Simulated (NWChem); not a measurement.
Run report: SnCl2, energy and gradient calculation

- system: SnCl2
- method: B3LYP/def2-TZVP, RKS, core potentials def2-TZVP (NWChem 7.3.0)

The geometry comes from this level: PBE0-D4/def2-TZVP.

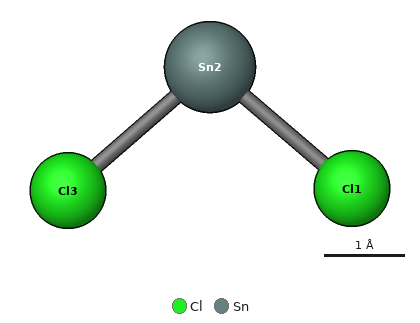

The input geometry (ball-and-stick view, seen on its broad side; atoms are numbered from 1 in the order of the input). Sticks mark near contacts. Bond lengths as drawn: Cl–Sn 2.36 Å.

Summary:

- outcome: converged
- total energy: −1134.950785 hartree
- basis functions: 124
- largest force: 0.412 eV/Å
- dipole moment: 3.28 D
- hardware: 1 thread of AMD EPYC (Zen 5), 16 GiB of memory available, shared host
- wall time: 36 s
- peak memory: 0.14 GiB

Input:
```
start run
memory 2200 mb

geometry units angstroms noautosym nocenter noautoz
 Cl    1.154200    1.220700    0.756000
 Sn   -0.796900    0.518900   -0.376600
 Cl   -0.368200   -1.804500   -0.392600
end

basis spherical bse
 Cl library def2-TZVP
 Sn library def2-TZVP
end

ecp bse
 Sn library def2-TZVP
end

dft
 xc b3lyp
 grid fine
 convergence energy 1e-10
 iterations 100
 mulliken
 noprint "final vectors analysis"
end

task dft gradient
```

Launch command:
```bash
nwchem run.nw > run.out
```

The program's output:
```
Northwest Computational Chemistry Package (NWChem) 7.3.0
             --------------------------------------------------------

           Job information
           ---------------

    nwchem branch   = 7.3.0
    use scalapack   = T
    input           = run.nw
    prefix          = run.
    data base       = ./run.db
    status          = startup
    nproc           =        1

           Memory information
           ------------------

    heap     =     72089596 doubles =      550.0 Mbytes
    stack    =     72089601 doubles =      550.0 Mbytes
    global   =    144179200 doubles =     1100.0 Mbytes (distinct from heap & stack)
    total    =    288358397 doubles =     2200.0 Mbytes
    verify   = yes
    hardfail = no

           Directory information
           ---------------------

  0 permanent = .
  0 scratch   = .

                                NWChem Input Module
                                -------------------

 Scaling coordinates for geometry "geometry" by  1.889725989
 (inverse scale =  0.529177249)

                             Geometry "geometry" -> ""
                             -------------------------

 Output coordinates in angstroms (scale by  1.889725989 to convert to a.u.)

  No.       Tag          Charge          X              Y              Z
 ---- ---------------- ---------- -------------- -------------- --------------
    1 Cl                  17.0000     1.15420000     1.22070000     0.75600000
    2 Sn                  50.0000    -0.79690000     0.51890000    -0.37660000
    3 Cl                  17.0000    -0.36820000    -1.80450000    -0.39260000

      Atomic Mass
      -----------

      Cl                34.968850
      Sn               117.901800

 Effective nuclear repulsion energy (a.u.)     423.5223823083

            Nuclear Dipole moment (a.u.)
            ----------------------------
        X                 Y               Z
 ---------------- ---------------- ----------------
   -50.0456133556    30.2741662274   -23.9091911527

            XYZ format geometry
            -------------------
     3
 geometry
 Cl                    1.15420000     1.22070000     0.75600000
 Sn                   -0.79690000     0.51890000    -0.37660000
 Cl                   -0.36820000    -1.80450000    -0.39260000

 ==============================================================================
                                internuclear distances
 ------------------------------------------------------------------------------
       center one      |      center two      | atomic units |  angstroms
 ------------------------------------------------------------------------------
    2 Sn               |   1 Cl               |     4.46475  |     2.36265
    3 Cl               |   2 Sn               |     4.46481  |     2.36267
 ------------------------------------------------------------------------------
                         number of included internuclear distances:          2
 ==============================================================================

 ==============================================================================
                                 internuclear angles
 ------------------------------------------------------------------------------
        center 1       |       center 2       |       center 3       |  degrees
 ------------------------------------------------------------------------------
    1 Cl               |   2 Sn               |   3 Cl               |    98.37
 ------------------------------------------------------------------------------
                            number of included internuclear angles:          1
 ==============================================================================

                      Basis "ao basis" -> "" (spherical)
                      -----
  [basis functions not shown]

 Summary of "ao basis" -> "" (spherical)
 ------------------------------------------------------------------------------
       Tag                 Description            Shells   Functions and Types
 ---------------- ------------------------------  ------  ---------------------
 Cl                        def2-TZVP                13       37   5s5p2d1f
 Sn                        def2-TZVP                16       50   6s5p3d2f

                 ECP       "ecp basis" -> "" (cartesian)
                -----
  [basis functions not shown]

                                 NWChem DFT Module
                                 -----------------

 Summary of "ao basis" -> "ao basis" (spherical)
 ------------------------------------------------------------------------------
       Tag                 Description            Shells   Functions and Types
 ---------------- ------------------------------  ------  ---------------------
 Cl                        def2-TZVP                13       37   5s5p2d1f
 Sn                        def2-TZVP                16       50   6s5p3d2f

  Caching 1-el integrals
  itol2e modified to match energy
  convergence criterion.
  tol_rho modified to match energy
  convergence criterion.

            General Information
            -------------------
          SCF calculation type: DFT
          Wavefunction type:  closed shell.
          No. of atoms     :     3
          No. of electrons :    56
           Alpha electrons :    28
            Beta electrons :    28
          Charge           :     0
          Spin multiplicity:     1
          Use of symmetry is: off; symmetry adaption is: off
          Maximum number of iterations: 100
          AO basis - number of functions:   124
                     number of shells:    42
          Convergence on energy requested:  1.00D-10
          Convergence on density requested:  1.00D-05
          Convergence on gradient requested:  5.00D-04

              XC Information
              --------------
                         B3LYP Method XC Potential
                     Hartree-Fock (Exact) Exchange  0.200
                        Slater Exchange Functional  0.800 local
                    Becke 1988 Exchange Functional  0.720 non-local
              Lee-Yang-Parr Correlation Functional  0.810
                  VWN I RPA Correlation Functional  0.190 local

             Grid Information
             ----------------
          Grid used for XC integration:  fine
          Radial quadrature: Mura-Knowles
          Angular quadrature: Lebedev.
          Tag              B.-S. Rad. Rad. Pts. Rad. Cut. Ang. Pts.
          ---              ---------- --------- --------- ---------
          Cl                  1.00      123          10.0       770
          Sn                  1.45      141           9.0       974
          Grid pruning is: on
          Number of quadrature shells:   387
          Spatial weights used:  Erf1

          Convergence Information
          -----------------------
          Convergence aids based upon iterative change in
          total energy or number of iterations.
          Levelshifting, if invoked, occurs when the
          HOMO/LUMO gap drops below (HL_TOL):  1.00D-02
          DIIS, if invoked, will attempt to extrapolate
          using up to (NFOCK): 10 stored Fock matrices.

                    Damping( 0%)  Levelshifting(0.5)       DIIS
                  --------------- ------------------- ---------------
          dE  on:    start            ASAP                start
          dE off:    2 iters        100 iters           100 iters

      Screening Tolerance Information
      -------------------------------
          Density screening/tol_rho:  1.00D-13
          AO Gaussian exp screening on grid/accAOfunc:  23
          CD Gaussian exp screening on grid/accCDfunc:  20
          XC Gaussian exp screening on grid/accXCfunc:  20
          Schwarz screening/accCoul:  1.00D-11

      Superposition of Atomic Density Guess
      -------------------------------------

 Sum of atomic energies:       -1168.06748091

      Non-variational initial energy
      ------------------------------

 Total energy =   -1132.432580
 1-e energy   =   -2065.871087
 2-e energy   =     723.140517
 HOMO         =      -0.295917
 LUMO         =      -0.052419

   Time after variat. SCF:      0.8

     ---------------------------------------------
      Total Density - Mulliken Population Analysis
     ---------------------------------------------

    Atom       Charge   Shell Charges
 -----------   ------   -------------------------------------------------------
    1 Cl  17    17.62   2.01  0.45  1.52  1.12  0.86  4.19  1.68  1.13  3.03  1.62  0.00  0.01  0.00
    2 Sn  22    20.75   0.29 -0.78  1.54  0.94  1.07  0.87 -0.39  6.35  0.30  0.35  0.10  8.94  1.05  0.09  0.00  0.03
    3 Cl  17    17.62   2.01  0.45  1.52  1.12  0.86  4.19  1.68  1.13  3.03  1.62  0.00  0.01  0.00
   Time prior to 1st pass:      0.8

 Grid_pts file          = ./run.gridpts.0
 Record size in doubles =  12289        No. of grid_pts per rec  =   3070
 Max. records in memory =    136        Max. recs in file   = *********

           Memory utilization after 1st SCF pass:
           Heap Space remaining (MW):       36.84            36842396
          Stack Space remaining (MW):       72.09            72088852

   convergence    iter        energy       DeltaE   RMS-Dens  Diis-err    time
 ---------------- ----- ----------------- --------- --------- ---------  ------
 d= 0,ls=0.0,diis     1  -1134.8756105523 -1.35D+03  1.46D-02  1.19D+00     3.0
 d= 0,ls=0.0,diis     2  -1134.7855016246  9.01D-02  9.21D-03  1.04D+00     5.2
 d= 0,ls=0.0,diis     3  -1134.9194515738 -1.34D-01  2.77D-03  2.33D-01     7.3
 d= 0,ls=0.0,diis     4  -1134.9503525214 -3.09D-02  5.28D-04  2.39D-03     9.4
 d= 0,ls=0.0,diis     5  -1134.9507542797 -4.02D-04  1.05D-04  2.50D-04    11.6
  Resetting Diis
 d= 0,ls=0.0,diis     6  -1134.9507804314 -2.62D-05  3.69D-05  3.63D-05    13.8
 d= 0,ls=0.0,diis     7  -1134.9507849518 -4.52D-06  1.07D-05  7.46D-07    16.0
 d= 0,ls=0.0,diis     8  -1134.9507849814 -2.95D-08  4.40D-06  4.51D-07    18.2
 d= 0,ls=0.0,diis     9  -1134.9507850159 -3.46D-08  6.09D-07  3.00D-09    20.4
 d= 0,ls=0.0,diis    10  -1134.9507850163 -3.48D-10  2.05D-07  1.20D-09    22.5
 d= 0,ls=0.0,diis    11  -1134.9507850164 -1.39D-10  6.71D-08  5.26D-11    24.8
 d= 0,ls=0.0,diis    12  -1134.9507850164  1.14D-11  2.87D-08  1.38D-11    27.0

         Total DFT energy =    -1134.950785016418
      One electron energy =    -2067.621362576268
           Coulomb energy =      797.099485810534
    Exchange-Corr. energy =      -74.726898081431
 Nuclear repulsion energy =      210.297989830747

 Numeric. integr. density =       55.999999938467

     Total iterative time =     26.1s

     ---------------------------------------------
      Total Density - Mulliken Population Analysis
     ---------------------------------------------

    Atom       Charge   Shell Charges
 -----------   ------   -------------------------------------------------------
    1 Cl  17    17.38   2.01  0.43  1.52  1.15  0.83  4.19  1.67  1.14  2.79  1.63  0.00  0.02  0.00
    2 Sn  22    21.24   0.30 -0.80  1.61  0.90  1.27  0.60 -0.40  6.36  0.51  0.56  0.12  8.86  1.14  0.16  0.00  0.05
    3 Cl  17    17.38   2.01  0.43  1.52  1.15  0.83  4.19  1.67  1.14  2.79  1.63  0.00  0.02  0.00

     -------------------------------------------
      Total Density - Lowdin Population Analysis
     -------------------------------------------

    Atom       Charge   Shell Charges
 -----------   ------   -------------------------------------------------------
    1 Cl  17    17.02   1.98  0.84  1.14  0.94  0.81  3.93  1.90  1.27  2.49  1.69  0.00  0.04  0.00
    2 Sn  22    21.96   0.00  0.02  0.91  1.06  0.94  0.78  0.08  5.43  0.89  0.80  0.37  8.32  1.65  0.56  0.00  0.17
    3 Cl  17    17.02   1.98  0.84  1.14  0.94  0.81  3.93  1.90  1.27  2.49  1.69  0.00  0.04  0.00

 center of mass
 --------------
 x =  -0.66871396 y =   0.41010331 z =  -0.31885325

 moments of inertia (a.u.)
 ------------------
         805.713627368907        -136.322240546339        -213.321616717871
        -136.322240546339         497.902994691691        -145.994450756147
        -213.321616717871        -145.994450756147        1041.144478945406

     Multipole analysis of the density
     ---------------------------------

     L   x y z        total         alpha         beta         nuclear
     -   - - -        -----         -----         ----         -------
     0   0 0 0     -0.000000    -28.000000    -28.000000     56.000000

     1   1 0 0     -0.993898      3.442941      3.442941     -7.879779
     1   0 1 0      0.677299     -1.070330     -1.070330      2.817959
     1   0 0 1     -0.466330      1.758039      1.758039     -3.982409

     2   2 0 0    -36.199712    -87.597807    -87.597807    138.995902
     2   1 1 0     -2.219062    -47.800624    -47.800624     93.382186
     2   1 0 1     -1.137990    -43.231955    -43.231955     85.325920
     2   0 2 0    -39.806518   -174.550426   -174.550426    309.294334
     2   0 1 1     -1.766237    -42.723208    -42.723208     83.680179
     2   0 0 2    -35.343037    -45.269792    -45.269792     55.196546

            General Information
            -------------------
          SCF calculation type: DFT
          Wavefunction type:  closed shell.
          No. of atoms     :     3
          No. of electrons :    56
           Alpha electrons :    28
            Beta electrons :    28
          Charge           :     0
          Spin multiplicity:     1
          Use of symmetry is: off; symmetry adaption is: off
          Maximum number of iterations: 100
          AO basis - number of functions:   124
                     number of shells:    42
          Convergence on energy requested:  1.00D-10
          Convergence on density requested:  1.00D-05
          Convergence on gradient requested:  5.00D-04

              XC Information
              --------------
                         B3LYP Method XC Potential
                     Hartree-Fock (Exact) Exchange  0.200
                        Slater Exchange Functional  0.800 local
                    Becke 1988 Exchange Functional  0.720 non-local
              Lee-Yang-Parr Correlation Functional  0.810
                  VWN I RPA Correlation Functional  0.190 local

             Grid Information
             ----------------
          Grid used for XC integration:  fine
          Radial quadrature: Mura-Knowles
          Angular quadrature: Lebedev.
          Tag              B.-S. Rad. Rad. Pts. Rad. Cut. Ang. Pts.
          ---              ---------- --------- --------- ---------
          Cl                  1.00      123          10.0       770
          Sn                  1.45      141           9.0       974
          Grid pruning is: on
          Number of quadrature shells:   387
          Spatial weights used:  Erf1

          Convergence Information
          -----------------------
          Convergence aids based upon iterative change in
          total energy or number of iterations.
          Levelshifting, if invoked, occurs when the
          HOMO/LUMO gap drops below (HL_TOL):  1.00D-02
          DIIS, if invoked, will attempt to extrapolate
          using up to (NFOCK): 10 stored Fock matrices.

                    Damping( 0%)  Levelshifting(0.5)       DIIS
                  --------------- ------------------- ---------------
          dE  on:    start            ASAP                start
          dE off:    2 iters        100 iters           100 iters

      Screening Tolerance Information
      -------------------------------
          Density screening/tol_rho:  1.00D-13
          AO Gaussian exp screening on grid/accAOfunc:  23
          CD Gaussian exp screening on grid/accCDfunc:  20
          XC Gaussian exp screening on grid/accXCfunc:  20
          Schwarz screening/accCoul:  1.00D-11

                            NWChem DFT Gradient Module
                            --------------------------

  charge          =   0.00
  wavefunction    = closed shell

                         DFT ENERGY GRADIENTS

    atom               coordinates                        gradient
                 x          y          z           x          y          z
   1 Cl      2.181122   2.306789   1.428633   -0.005455  -0.002594  -0.003234
   2 Sn     -1.505923   0.980579  -0.711671    0.006179  -0.004205   0.002900
   3 Cl     -0.695797  -3.410011  -0.741906   -0.000724   0.006799   0.000334

                 ----------------------------------------
                 |  Time  |  1-e(secs)   |  2-e(secs)   |
                 ----------------------------------------
                 |  CPU   |       0.03   |       7.11   |
                 ----------------------------------------
                 |  WALL  |       0.03   |       7.11   |
                 ----------------------------------------

 Task  times  cpu:       34.9s     wall:       34.9s
 Total times  cpu:       34.9s     wall:       34.9s
```
